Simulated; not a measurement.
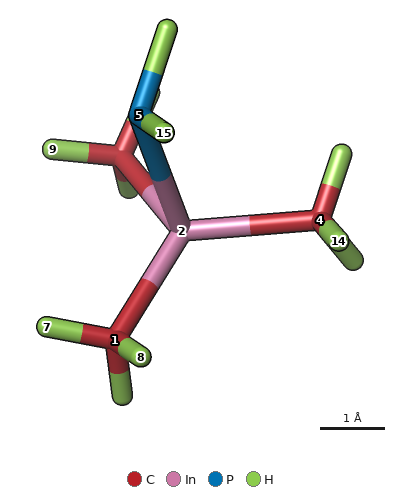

*The input geometry (stick view, seen at a tilt; atoms are numbered from 1 in the order of the input). Sticks mark near contacts.*

Geometry relaxation, with input and output: C3H11InP (part 1 of 2)

- system: C3H11InP, multiplicity 2
- method: wB97X-V/def2-SVP, UKS, core potentials def2-SVP

Figures and captions count atoms from 1; the log counts them from 0 in places.

What the program printed:
```
The last accepted step is kept in runs//last_step.txt (removed where the run ends without a failure and the disk answers)
Functional definition: wB97X-V
  name "wB97X-V"
  parameter omega = 0.3/bohr
  parameter cx = 0.167
  parameter cx1 = 0.603
  parameter cx2 = 1.194
  parameter css0 = 0.556
  parameter css1 = -0.257
  parameter cos0 = 1.219
  parameter cos1 = -1.850
  parameter b = 6.0
  parameter c = 0.01
  exchange = spin_sum(e_x_unif_sr(omega)*poly(b97_u_x, 1 - cx, cx1, cx2)) + cx*exact_x_sr(omega) + exact_x_lr(omega)
  correlation = spin_sum(e_c_pw_same_spin*poly(b97_u_same, css0, css1))
      + integral(e_c_pw_opposite_spin*poly(b97_u_opposite, cos0, cos1)) + vv10(b, c)
1630 factors; integrals over basis functions are off by at most 3.6e-4 eV
532 factors; integrals over basis functions are off by at most 5.1e-7 eV
mean field evaluation 1: about -17736.0799 eV, gradient 3.7e1 eV
mean field evaluation 2: about -17739.5086 eV, gradient 2.7e1 eV
mean field evaluation 4: about -17743.0325 eV, gradient 4.3e-1 eV
mean field evaluation 8: about -17743.0547 eV, gradient 3.4e-2 eV
mean field evaluation 16: about -17743.0548 eV, gradient 2.2e-4 eV
mean field -17743.05479205 eV, -652.0452369334 hartree, gradient 5.3e-5 eV, S^2 0.754096; 0 other end points of the search recorded, 0 dependent functions left out
the calculation of the forces begins
reference -17743.05478965 eV, -652.0452368453 hartree; 33, 32 occupied and 108, 109 virtual orbitals, 1630 factors
relax step   1: F+E_penalty+E_count = -17743.05479205 eV  Δ(F+E_penalty+E_count) = +0.000e0 eV  max|allowed force component| = 3.523e-1 eV/Å  Δτ_max = 0.0000 Å  (35 SCF iters, accepted)
these checks for a lower state are left out or cut short: starts, cluster_reference, orbital_swaps, neighbouring_geometries, increment
1630 factors; integrals over basis functions are off by at most 3.7e-4 eV
532 factors; integrals over basis functions are off by at most 5.7e-7 eV
mean field -17743.08778685 eV, -652.0464494698 hartree, gradient 2.7e-5 eV, S^2 0.754035; 0 other end points of the search recorded, 0 dependent functions left out
[... from here on the field's lines of each further geometry are left out, up to the last ...]
relax step   2: F+E_penalty+E_count = -17743.08778685 eV  Δ(F+E_penalty+E_count) = -3.299e-2 eV  max|allowed force component| = 1.999e-1 eV/Å  Δτ_max = 0.1645 Å  (38 SCF iters, accepted)
relax step   3: F+E_penalty+E_count = -17743.09476931 eV  Δ(F+E_penalty+E_count) = -6.982e-3 eV  max|allowed force component| = 5.778e-2 eV/Å  Δτ_max = 0.0452 Å  (34 SCF iters, accepted)
relax step   4: F+E_penalty+E_count = -17743.09534777 eV  Δ(F+E_penalty+E_count) = -5.785e-4 eV  max|allowed force component| = 1.843e-2 eV/Å  Δτ_max = 0.0159 Å  (33 SCF iters, accepted)
relax step   5: F+E_penalty+E_count = -17743.09602680 eV  Δ(F+E_penalty+E_count) = -6.790e-4 eV  max|allowed force component| = 1.355e-2 eV/Å  Δτ_max = 0.0265 Å  (36 SCF iters, accepted)
relax step   6: F+E_penalty+E_count = -17743.09687680 eV  Δ(F+E_penalty+E_count) = -8.500e-4 eV  max|allowed force component| = 5.032e-2 eV/Å  Δτ_max = 0.0630 Å  (38 SCF iters, accepted)
relax step   7: F+E_penalty+E_count = -17743.09776619 eV  Δ(F+E_penalty+E_count) = -8.894e-4 eV  max|allowed force component| = 9.809e-2 eV/Å  Δτ_max = 0.0639 Å  (34 SCF iters, accepted)
relax step   8: F+E_penalty+E_count = -17743.09910101 eV  Δ(F+E_penalty+E_count) = -1.335e-3 eV  max|allowed force component| = 1.299e-1 eV/Å  Δτ_max = 0.0688 Å  (33 SCF iters, accepted)
relax step   9: F+E_penalty+E_count = -17743.10075085 eV  Δ(F+E_penalty+E_count) = -1.650e-3 eV  max|allowed force component| = 1.480e-1 eV/Å  Δτ_max = 0.0861 Å  (38 SCF iters, accepted)
relax step  10: F+E_penalty+E_count = -17743.10094999 eV  Δ(F+E_penalty+E_count) = -1.991e-4 eV  max|allowed force component| = 1.239e-1 eV/Å  Δτ_max = 0.0935 Å  (38 SCF iters, accepted)
relax step  11: F+E_penalty+E_count = -17743.10173698 eV  Δ(F+E_penalty+E_count) = -7.870e-4 eV  max|allowed force component| = 1.285e-1 eV/Å  Δτ_max = 0.0734 Å  (38 SCF iters, accepted)
relax step  12: F+E_penalty+E_count = -17743.10282921 eV  Δ(F+E_penalty+E_count) = -1.092e-3 eV  max|allowed force component| = 6.869e-3 eV/Å  Δτ_max = 0.0218 Å  (35 SCF iters, accepted)
the calculation of the forces begins
reference -17743.10291313 eV, -652.0470053505 hartree; 33, 32 occupied and 108, 109 virtual orbitals, 1630 factors
relax step  13: F+E_penalty+E_count = -17743.10291550 eV  Δ(F+E_penalty+E_count) = -8.629e-5 eV  max|allowed force component| = 6.561e-3 eV/Å  Δτ_max = 0.0205 Å  (35 SCF iters, accepted)
1630 factors; integrals over basis functions are off by at most 3.8e-4 eV
532 factors; integrals over basis functions are off by at most 5.1e-7 eV
mean field evaluation 96: about -17736.4697 eV, gradient 3.6e1 eV
```

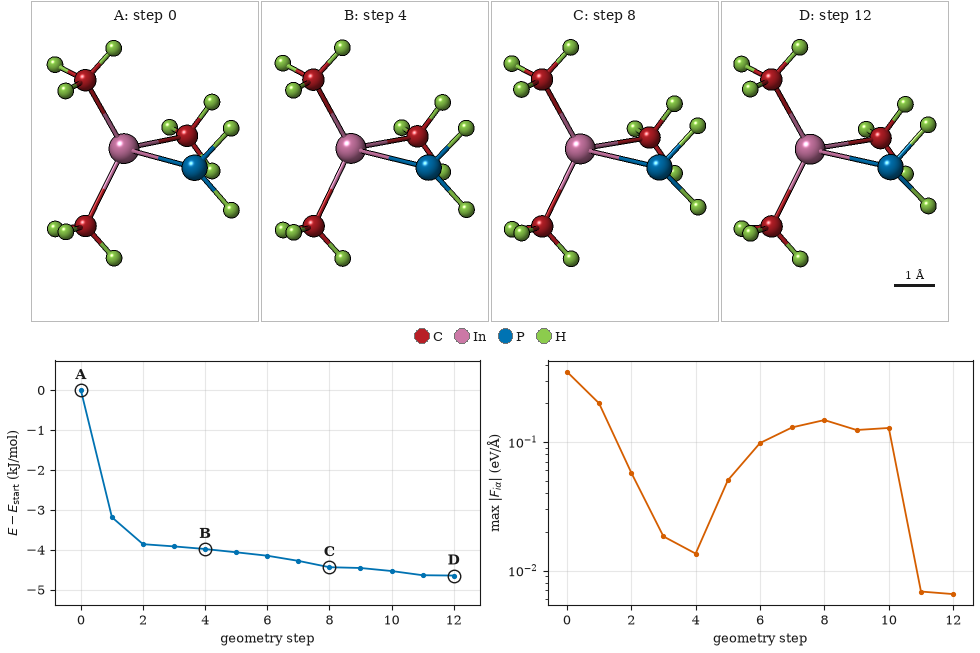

*Frames of the relaxation (ball-and-stick view, seen at a tilt) above the curves, on which the letters mark them (the first geometry is step 0 here and step 1 in the log).*

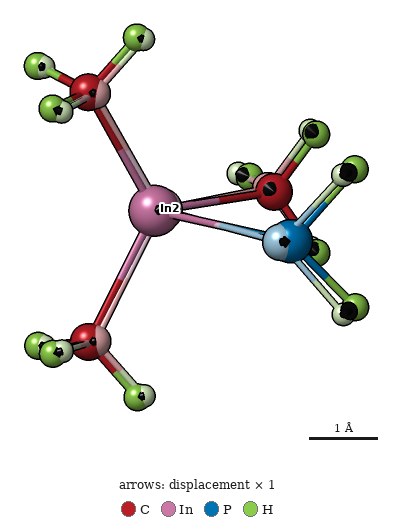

*Start (faint) and end (solid) with the displacements as black arrows, at true length (ball-and-stick view, seen at a tilt). The two geometries are laid on each other by the best rigid fit.*

The largest moves after the best rigid fit, 0.48 Å, are those of H15 and H16. Largest moves by element: H 0.48 Å, C 0.28 Å, P 0.16 Å, In 0.12 Å. Distances before and after: In2–P5 2.874 → 2.925 Å, In2–C4 2.175 → 2.192 Å, C4–H13 1.093 → 1.105 Å, C1–H6 1.093 → 1.104 Å. Among the angles that change: C4–In2–P5 95.0° → 82.5°, In2–P5–H15 120.4° → 111.4°, C1–In2–P5 95.0° → 99.6°. After 12 geometry steps the energy has fallen by 4.64 kJ/mol. Largest force component: 0.35 eV/Å at the start, 0.0066 eV/Å at the end. (Atoms are counted from 1 in the order of the input.)

```
mean field -17743.10291550 eV, -652.0470054376 hartree, gradient 6.7e-6 eV, S^2 0.754978; 1 other end points of the search recorded, 0 dependent functions left out
the calculation of the forces begins
reference -17743.10291313 eV, -652.0470053505 hartree; 33, 32 occupied and 108, 109 virtual orbitals, 1630 factors
Total energy: -17743.10291313 eV, -652.0470053505 hartree
Atom 0 at    -0.673289     1.025850    -2.055415 Å, force     0.000791     0.000185    -0.001259 eV/Å
Atom 1 at     0.419142    -0.027729    -0.504342 Å, force     0.002578     0.001378    -0.004868 eV/Å
Atom 2 at     2.224207     0.805124     0.365953 Å, force     0.000594    -0.000213    -0.000422 eV/Å
Atom 3 at    -0.039131    -2.142142    -0.149445 Å, force    -0.001016    -0.006561     0.001878 eV/Å
Atom 4 at    -1.423048     0.351827     1.736362 Å, force    -0.000741    -0.000055     0.000723 eV/Å
Atom 5 at    -0.167302     0.901046    -3.028362 Å, force    -0.000489     0.000399    -0.000990 eV/Å
Atom 6 at    -0.722997     2.106808    -1.845413 Å, force    -0.000558     0.000621     0.000280 eV/Å
Atom 7 at    -1.701234     0.642729    -2.163677 Å, force     0.000411    -0.000381     0.001028 eV/Å
Atom 8 at     2.123221     1.889866     0.533820 Å, force    -0.000124     0.000537     0.000831 eV/Å
Atom 9 at     2.474648     0.324222     1.325736 Å, force    -0.000633     0.000085    -0.000027 eV/Å
Atom 10 at     3.079490     0.654262    -0.315186 Å, force     0.000682    -0.000072     0.000063 eV/Å
Atom 11 at     0.269301    -2.484612     0.851687 Å, force    -0.000313     0.000660    -0.000856 eV/Å
Atom 12 at     0.534797    -2.727887    -0.890662 Å, force    -0.000567     0.002970     0.001015 eV/Å
Atom 13 at    -1.105398    -2.379375    -0.295950 Å, force     0.000733     0.000993     0.000095 eV/Å
Atom 14 at    -2.653917    -0.329572     1.517717 Å, force    -0.003014     0.000127    -0.001512 eV/Å
Atom 15 at    -1.050709    -0.449848     2.852467 Å, force     0.001668    -0.000674     0.004023 eV/Å
Dipole moment:    -0.254980    -0.082257     0.298403 e Å
```

Trajectory as extended XYZ (Å, eV, eV/Å), 13 frames, from step=1 to step=13:
```
16
Properties=species:S:1:pos:R:3:forces:R:3 step=1 energy=-17743.05479
C    -0.7230    0.9792   -1.9768    0.1951  -0.2211   0.2943
In    0.3960   -0.1428   -0.4868    0.2055   0.1373  -0.2345
C     2.1523    0.7599    0.4250   -0.3425  -0.1822  -0.1536
C     0.1092   -2.2939   -0.3408   -0.0730   0.3371   0.1172
P    -1.3719    0.4947    1.6879    0.1390   0.1205  -0.1549
H    -0.2300    0.8929   -2.9485    0.1480  -0.0253  -0.3360
H    -0.7728    2.0399   -1.7224   -0.0189   0.3482   0.0843
H    -1.7395    0.5953   -2.0845   -0.3523  -0.1138  -0.0611
H     2.0065    1.8279    0.5993   -0.0485   0.3517   0.0598
H     2.4004    0.2794    1.3736    0.1110  -0.1489   0.3256
H     3.0116    0.6456   -0.2407    0.3020  -0.0368  -0.2082
H     0.4260   -2.6730    0.6330    0.0997  -0.1592   0.3136
H     0.7077   -2.7971   -1.1045    0.2193  -0.1239  -0.2740
H    -0.9351   -2.5688   -0.5024   -0.3381  -0.1247  -0.0522
H    -2.7334    0.1200    1.6368   -0.2089  -0.0732   0.0688
H    -1.1164    0.0013    2.9872   -0.0373  -0.0856   0.2110
16
Properties=species:S:1:pos:R:3:forces:R:3 step=2 energy=-17743.08779
C    -0.6980    0.9913   -2.0345    0.0845  -0.0478   0.1159
In    0.4477   -0.1063   -0.5456   -0.0826  -0.1013   0.0905
C     2.2054    0.7696    0.3909   -0.1329  -0.0311  -0.0653
C     0.0835   -2.2518   -0.3058    0.0430   0.1999  -0.0346
P    -1.4456    0.3878    1.7664    0.0864   0.0836  -0.0959
H    -0.2247    0.8857   -3.0233    0.0346   0.0025  -0.0748
H    -0.7281    2.0635   -1.7913   -0.0154   0.0869  -0.0082
H    -1.7305    0.6207   -2.1203   -0.0560  -0.0366   0.0136
H     2.0681    1.8500    0.5447    0.0190   0.0849   0.0203
H     2.4361    0.3026    1.3602   -0.0072  -0.0405   0.0544
H     3.0833    0.6333   -0.2599    0.0677   0.0001  -0.0474
H     0.4033   -2.6390    0.6726    0.0450   0.0040   0.0747
H     0.6879   -2.7546   -1.0766    0.0463  -0.1456  -0.0688
H    -0.9667   -2.5338   -0.4702   -0.0804   0.0130  -0.0301
H    -2.8193    0.0296    1.7442   -0.0707  -0.0327  -0.0093
H    -1.2146   -0.0883    3.0839    0.0187  -0.0392   0.0652
16
Properties=species:S:1:pos:R:3:forces:R:3 step=3 energy=-17743.09477
C    -0.6979    0.9933   -2.0232    0.0070  -0.0264   0.0448
In    0.4422   -0.1123   -0.5396    0.0157  -0.0179  -0.0208
C     2.1945    0.7725    0.3930   -0.0476  -0.0226  -0.0005
C     0.0880   -2.2557   -0.3117    0.0142   0.0578  -0.0113
P    -1.4248    0.3999    1.7426    0.0158   0.0325  -0.0160
H    -0.2202    0.8982   -3.0131    0.0040   0.0015  -0.0182
H    -0.7478    2.0666   -1.7789   -0.0013   0.0112   0.0002
H    -1.7252    0.6043   -2.1121   -0.0182   0.0052  -0.0140
H     2.0598    1.8522    0.5666    0.0009   0.0110   0.0021
H     2.4255    0.2873    1.3552    0.0174   0.0026   0.0156
H     3.0736    0.6469   -0.2616    0.0174   0.0005  -0.0071
H     0.4017   -2.6226    0.6787    0.0071  -0.0144   0.0139
H     0.6795   -2.7986   -1.0705   -0.0078  -0.0002   0.0096
H    -0.9710   -2.5176   -0.4666   -0.0164  -0.0123  -0.0055
H    -2.7982    0.0320    1.7177   -0.0231  -0.0128  -0.0122
H    -1.1920   -0.0860    3.0587    0.0149  -0.0156   0.0195
16
Properties=species:S:1:pos:R:3:forces:R:3 step=4 energy=-17743.09535
C    -0.7010    0.9913   -2.0196    0.0086  -0.0080   0.0116
In    0.4427   -0.1155   -0.5406    0.0048  -0.0037  -0.0061
C     2.1913    0.7705    0.3966   -0.0136  -0.0063  -0.0069
C     0.0870   -2.2561   -0.3105    0.0006   0.0135   0.0005
P    -1.4169    0.4088    1.7340   -0.0028   0.0184   0.0050
H    -0.2212    0.9021   -3.0096   -0.0049   0.0055  -0.0060
H    -0.7521    2.0638   -1.7705   -0.0008   0.0006  -0.0031
H    -1.7287    0.6033   -2.1141    0.0009   0.0013  -0.0019
H     2.0520    1.8497    0.5721    0.0033   0.0003   0.0003
H     2.4280    0.2859    1.3582    0.0017   0.0012  -0.0011
H     3.0707    0.6509   -0.2597    0.0072   0.0046   0.0041
H     0.4006   -2.6232    0.6805    0.0007  -0.0062  -0.0010
H     0.6777   -2.8013   -1.0684   -0.0077   0.0030   0.0096
H    -0.9725   -2.5181   -0.4654    0.0002  -0.0063  -0.0013
H    -2.7892    0.0333    1.7047   -0.0022  -0.0087  -0.0044
H    -1.1806   -0.0849    3.0476    0.0040  -0.0092   0.0007
```

The run behind this (16 atoms in its input) needed 40 s of wall time on 8 threads of AMD EPYC 9R45 (Zen 5). Command: `dft run molecule.yaml --threads 8 --pin off --max-ram 17400MiB --events-out events.jsonl --progress --plain --runs-dir runs`. The host was shared, and the program was a development build.
